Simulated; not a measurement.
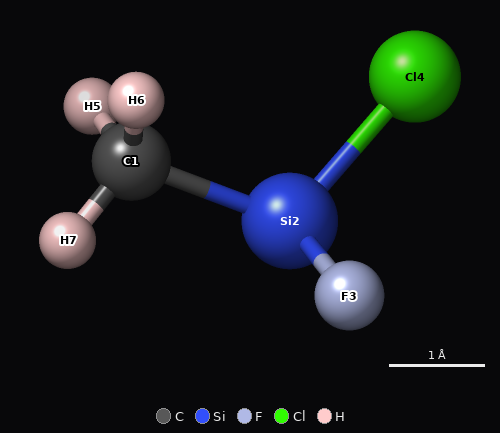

*The input geometry (ball-and-stick view, seen at a tilt; atoms are numbered from 1 in the order of the input).*

# Run report: CH3ClFSi, geometry relaxation

- system: CH3ClFSi, multiplicity 2
- method: PBE0/def2-SVP, UKS

Figures and captions count atoms from 1; the log counts them from 0 in places.

**Input**
```yaml
crystal:
  periodic: [false, false, false]
  atoms:
    - {symbol: C, position_ang: [-1.142400, -0.178600, 0.512200]}
    - {symbol: Si, position_ang: [0.561300, 0.218400, -0.038000]}
    - {symbol: F, position_ang: [1.553300, 0.230300, 1.206200]}
    - {symbol: Cl, position_ang: [0.689400, 2.097500, -0.845100]}
    - {symbol: H, position_ang: [-1.833600, -0.141900, -0.331500]}
    - {symbol: H, position_ang: [-1.476300, 0.534700, 1.267700]}
    - {symbol: H, position_ang: [-1.171800, -1.182300, 0.942400]}
basis:
  gaussian:
    orbitals: def2-SVP
magnetization:
  spin_polarized: true
  initial_magnetization: 1
hamiltonian:
  xc: pbe0
relax: {}
```

Hardware: 1 thread of Intel Xeon @ 2.50GHz (Skylake/Cascade Lake), 32 GiB of memory available, shared host.

Launch command:
```bash
dft run molecule.yaml --threads 1 --pin off --max-ram 3480MiB --events-out events.jsonl --progress --plain --runs-dir runs
```

**What the program printed**
```
The last accepted step is kept in runs//last_step.txt (removed where the run ends without a failure and the disk answers)
Functional definition: PBE0
  name "PBE0"
  parameter a = 0.25
  parameter kappa = 0.804
  parameter beta = 0.06672455060314922
  exchange = (1 - a)*pbe_x(kappa = kappa, mu = beta*pi^2/3) + a*exact_x
  correlation = pbe_c(beta = beta)
808 factors; integrals over basis functions are off by at most 3.2e-4 eV
mean field evaluation 1: about -24179.3205 eV, gradient 3.4e1 eV
mean field evaluation 2: about -24177.0546 eV, gradient 4.1e1 eV
mean field evaluation 4: about -24184.2652 eV, gradient 1.7e0 eV
mean field evaluation 8: about -24184.2830 eV, gradient 8.0e-2 eV
mean field evaluation 16: about -24184.2830 eV, gradient 3.4e-5 eV
mean field -24184.28301302 eV, -888.7560080327 hartree, gradient 3.4e-5 eV, S^2 0.751363; 0 other end points of the search recorded, 0 dependent functions left out
the calculation of the forces begins
reference -24184.28303727 eV, -888.7560089240 hartree; 25, 24 occupied and 54, 55 virtual orbitals, 808 factors
relax step   1: F+E_penalty+E_count = -24184.28301302 eV  Δ(F+E_penalty+E_count) = +0.000e0 eV  max|allowed force component| = 1.196e0 eV/Å  Δτ_max = 0.0000 Å  (29 SCF iters, accepted)
these checks for a lower state are left out or cut short: starts, cluster_reference, orbital_swaps, neighbouring_geometries, increment
808 factors; integrals over basis functions are off by at most 3.2e-4 eV
mean field -24184.32564299 eV, -888.7575746552 hartree, gradient 7.3e-5 eV, S^2 0.751458; 0 other end points of the search recorded, 0 dependent functions left out
the calculation of the forces begins
reference -24184.32566714 eV, -888.7575755428 hartree; 25, 24 occupied and 54, 55 virtual orbitals, 808 factors
relax step   2: F+E_penalty+E_count = -24184.32564299 eV  Δ(F+E_penalty+E_count) = -4.263e-2 eV  max|allowed force component| = 6.881e-1 eV/Å  Δτ_max = 0.0458 Å  (28 SCF iters, accepted)
these checks for a lower state are left out or cut short: starts, cluster_reference, orbital_swaps, neighbouring_geometries, increment
808 factors; integrals over basis functions are off by at most 3.3e-4 eV
mean field -24184.33686858 eV, -888.7579871879 hartree, gradient 6.0e-5 eV, S^2 0.751497; 0 other end points of the search recorded, 0 dependent functions left out
the calculation of the forces begins
reference -24184.33689271 eV, -888.7579880746 hartree; 25, 24 occupied and 54, 55 virtual orbitals, 808 factors
relax step   3: F+E_penalty+E_count = -24184.33686858 eV  Δ(F+E_penalty+E_count) = -1.123e-2 eV  max|allowed force component| = 1.650e-1 eV/Å  Δτ_max = 0.0181 Å  (28 SCF iters, accepted)
these checks for a lower state are left out or cut short: starts, cluster_reference, orbital_swaps, neighbouring_geometries, increment
808 factors; integrals over basis functions are off by at most 3.3e-4 eV
mean field evaluation 32: about -24184.3377 eV, gradient 5.9e-5 eV
mean field -24184.33772743 eV, -888.7580187503 hartree, gradient 5.9e-5 eV, S^2 0.751522; 0 other end points of the search recorded, 0 dependent functions left out
the calculation of the forces begins
reference -24184.33775147 eV, -888.7580196335 hartree; 25, 24 occupied and 54, 55 virtual orbitals, 808 factors
relax step   4: F+E_penalty+E_count = -24184.33772743 eV  Δ(F+E_penalty+E_count) = -8.589e-4 eV  max|allowed force component| = 5.973e-2 eV/Å  Δτ_max = 0.0132 Å  (29 SCF iters, accepted)
these checks for a lower state are left out or cut short: starts, cluster_reference, orbital_swaps, neighbouring_geometries, increment
808 factors; integrals over basis functions are off by at most 3.3e-4 eV
mean field -24184.33795773 eV, -888.7580272134 hartree, gradient 1.0e-5 eV, S^2 0.751512; 0 other end points of the search recorded, 0 dependent functions left out
the calculation of the forces begins
reference -24184.33798178 eV, -888.7580280974 hartree; 25, 24 occupied and 54, 55 virtual orbitals, 808 factors
relax step   5: F+E_penalty+E_count = -24184.33795773 eV  Δ(F+E_penalty+E_count) = -2.303e-4 eV  max|allowed force component| = 1.178e-2 eV/Å  Δτ_max = 0.0044 Å  (27 SCF iters, accepted)
these checks for a lower state are left out or cut short: starts, cluster_reference, orbital_swaps, neighbouring_geometries, increment
808 factors; integrals over basis functions are off by at most 3.3e-4 eV
mean field -24184.33797683 eV, -888.7580279156 hartree, gradient 2.3e-5 eV, S^2 0.751512; 0 other end points of the search recorded, 0 dependent functions left out
the calculation of the forces begins
reference -24184.33800089 eV, -888.7580287996 hartree; 25, 24 occupied and 54, 55 virtual orbitals, 808 factors
relax step   6: F+E_penalty+E_count = -24184.33797683 eV  Δ(F+E_penalty+E_count) = -1.911e-5 eV  max|allowed force component| = 4.743e-3 eV/Å  Δτ_max = 0.0015 Å  (23 SCF iters, accepted)
```

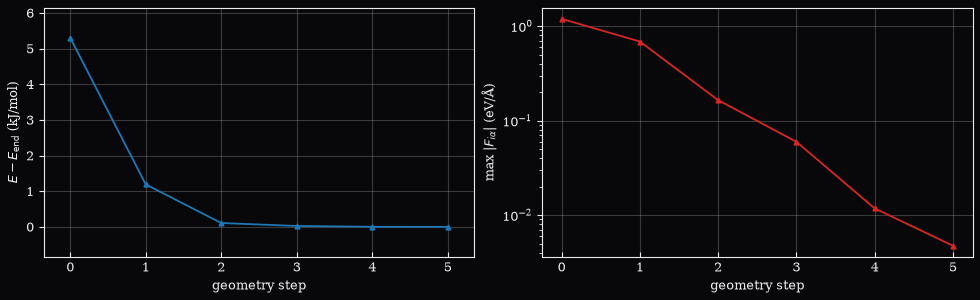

*Progress of the relaxation, step by step (the first geometry is step 0 here and step 1 in the log).*

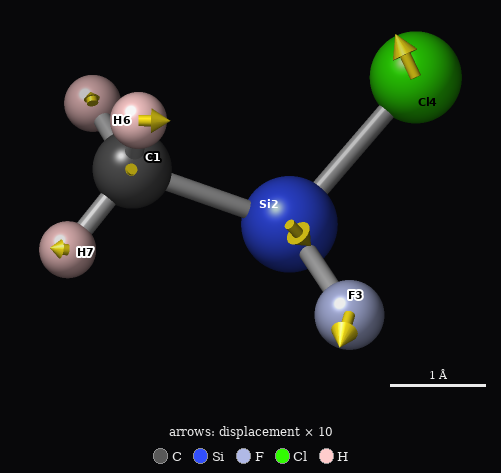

*The starting structure with the displacements as yellow arrows, magnified 10 times (ball-and-stick view, seen at a tilt). The two geometries are laid on each other by the best rigid fit.*

Cl4 moves most after the best rigid fit: 0.051 Å. Largest moves by element: Cl 0.051 Å, F 0.050 Å, Si 0.041 Å, H 0.034 Å, C 0.009 Å. Distances before and after: Si2–F3 1.591 → 1.628 Å, C1–Si2 1.834 → 1.870 Å, Si2–Cl4 2.049 → 2.072 Å, C1–H5 1.091 → 1.100 Å. Among the angles that change: C1–Si2–Cl4 112.0° → 109.4°, C1–Si2–F3 110.3° → 108.1°. The energy falls by 5.30 kJ/mol in 5 geometry steps. Largest force component: 1.2 eV/Å at the start, 0.0047 eV/Å at the end. (Atoms are counted from 1 in the order of the input.)

```
808 factors; integrals over basis functions are off by at most 3.3e-4 eV
mean field -24184.33797683 eV, -888.7580279156 hartree, gradient 2.3e-5 eV, S^2 0.751512; 1 other end points of the search recorded, 0 dependent functions left out
the calculation of the forces begins
reference -24184.33800089 eV, -888.7580287996 hartree; 25, 24 occupied and 54, 55 virtual orbitals, 808 factors
Total energy: -24184.33800089 eV, -888.7580287996 hartree
Atom 0 at    -1.143536    -0.184484     0.506165 Å, force    -0.003146    -0.004493    -0.001927 eV/Å
Atom 1 at     0.595354     0.206895    -0.058432 Å, force     0.004465     0.000743     0.000921 eV/Å
Atom 2 at     1.563259     0.208999     1.250504 Å, force    -0.004743    -0.000122    -0.002340 eV/Å
Atom 3 at     0.644940     2.117841    -0.857358 Å, force    -0.000269    -0.000152     0.001241 eV/Å
Atom 4 at    -1.842100    -0.136323    -0.341793 Å, force     0.000343     0.000521     0.002057 eV/Å
Atom 5 at    -1.449352     0.555075     1.264199 Å, force     0.002234     0.001382    -0.000633 eV/Å
Atom 6 at    -1.188664    -1.189902     0.950615 Å, force     0.001118     0.002121     0.000682 eV/Å
Dipole moment:    -0.370065    -0.277073    -0.038879 e Å
```

**Trajectory as extended XYZ (Å, eV, eV/Å), 6 frames, from step=1 to step=6**
```
7
Properties=species:S:1:pos:R:3:forces:R:3 step=1 energy=-24184.28301
C    -1.1424   -0.1786    0.5122   -0.3135  -0.0668   0.1134
Si    0.5613    0.2184   -0.0380   -0.0163  -0.2786  -1.1956
F     1.5533    0.2303    1.2062    0.7423  -0.0845   1.1372
Cl    0.6894    2.0975   -0.8451   -0.1026   0.4228  -0.2049
H    -1.8336   -0.1419   -0.3315   -0.1809   0.0083  -0.2382
H    -1.4763    0.5347    1.2677   -0.1158   0.2584   0.2747
H    -1.1718   -1.1823    0.9424   -0.0132  -0.2595   0.1134
7
Properties=species:S:1:pos:R:3:forces:R:3 step=2 energy=-24184.32564
C    -1.1379   -0.1748    0.5087   -0.2454  -0.1577   0.0857
Si    0.5877    0.1998   -0.0470   -0.1211   0.1928  -0.6881
F     1.5588    0.2085    1.2332    0.4171  -0.0285   0.5862
Cl    0.6466    2.1116   -0.8529    0.0011  -0.0353  -0.0070
H    -1.8308   -0.1367   -0.3416   -0.0429   0.0108  -0.0632
H    -1.4667    0.5512    1.2665    0.0211   0.0820   0.0483
H    -1.1778   -1.1816    0.9469   -0.0300  -0.0641   0.0382
7
Properties=species:S:1:pos:R:3:forces:R:3 step=3 energy=-24184.33687
C    -1.1435   -0.1828    0.5085   -0.0611  -0.0181   0.0304
Si    0.5942    0.2127   -0.0527   -0.0245   0.0129  -0.1650
F     1.5687    0.2023    1.2470    0.0414   0.0317   0.0876
Cl    0.6497    2.1231   -0.8644   -0.0082  -0.0696   0.0626
H    -1.8397   -0.1395   -0.3425    0.0176   0.0112   0.0120
H    -1.4608    0.5526    1.2667    0.0131  -0.0047  -0.0151
H    -1.1887   -1.1903    0.9513    0.0217   0.0365  -0.0125
7
Properties=species:S:1:pos:R:3:forces:R:3 step=4 energy=-24184.33773
C    -1.1431   -0.1837    0.5063   -0.0111  -0.0342  -0.0044
Si    0.5975    0.2029   -0.0599   -0.0061   0.0505   0.0597
F     1.5645    0.2128    1.2509   -0.0194  -0.0181  -0.0335
Cl    0.6429    2.1157   -0.8560    0.0061  -0.0095  -0.0123
H    -1.8416   -0.1339   -0.3422    0.0098  -0.0003   0.0116
H    -1.4500    0.5546    1.2658    0.0223  -0.0044  -0.0164
H    -1.1903   -1.1903    0.9491   -0.0016   0.0162  -0.0049
7
Properties=species:S:1:pos:R:3:forces:R:3 step=5 energy=-24184.33796
C    -1.1436   -0.1842    0.5065   -0.0081  -0.0118  -0.0010
Si    0.5956    0.2065   -0.0583    0.0054   0.0086   0.0074
F     1.5644    0.2096    1.2503   -0.0096  -0.0022  -0.0073
Cl    0.6451    2.1175   -0.8576   -0.0001  -0.0037   0.0012
H    -1.8418   -0.1359   -0.3420    0.0034   0.0012   0.0048
H    -1.4506    0.5546    1.2649    0.0069   0.0006  -0.0040
H    -1.1892   -1.1901    0.9501    0.0022   0.0072  -0.0011
7
Properties=species:S:1:pos:R:3:forces:R:3 step=6 energy=-24184.33798
C    -1.1435   -0.1845    0.5062   -0.0031  -0.0045  -0.0019
Si    0.5954    0.2069   -0.0584    0.0045   0.0007   0.0009
F     1.5633    0.2090    1.2505   -0.0047  -0.0001  -0.0023
Cl    0.6449    2.1178   -0.8574   -0.0003  -0.0002   0.0012
H    -1.8421   -0.1363   -0.3418    0.0003   0.0005   0.0021
H    -1.4494    0.5551    1.2642    0.0022   0.0014  -0.0006
H    -1.1887   -1.1899    0.9506    0.0011   0.0021   0.0007
```

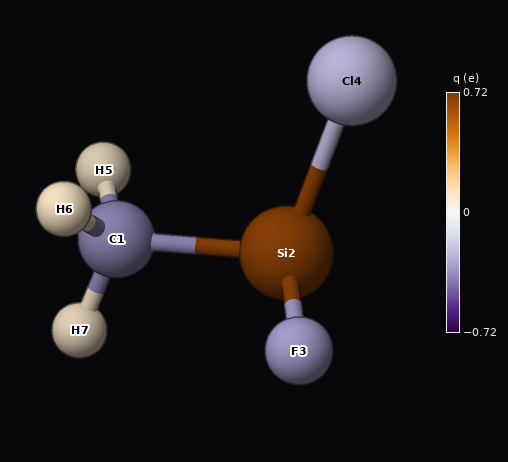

*Mulliken charges, as the colour of each atom (ball-and-stick view, seen at a tilt; atoms are numbered from 1 in the order of the input).*

By element: C −0.37, Si +0.68, F −0.34, Cl −0.26 and H +0.10 e.

**Results in brief**

| quantity | value |
| --- | --- |
| outcome | converged |
| total energy | −888.758029 hartree |
| basis functions | 79 |
| largest force | 0.006 eV/Å |
| ⟨S²⟩ | 0.752 |
| SCF solution under orbital rotations | stable |
| dipole moment | 2.23 D |
| wall time | 31 s |
| peak memory | 0.22 GiB |
